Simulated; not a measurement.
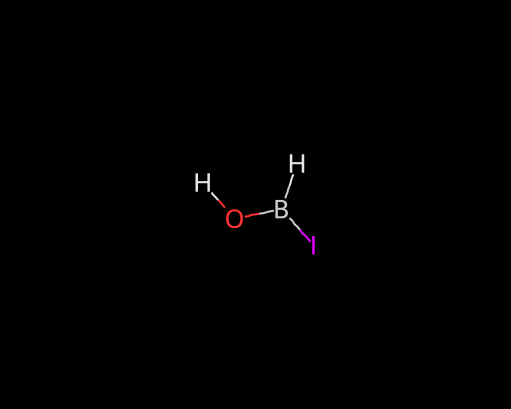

The picture comes from a calculation with the program.

A structural formula.

Question: Transcribe the drawing into SMILES.

Answer: OBI

Question: Give the formula, hydrogens included.

Answer: BH2IO.

Question: An optimisation with PBE0-D4/def2-TZVP gave a structure of which point group?

Answer: Cs.

The PBE0-D4/def2-TZVP relaxation behind this (5 atoms in its input) needed 14 s of wall time on 2 threads of Arm Neoverse V2. The host was shared, and the program was a development build.
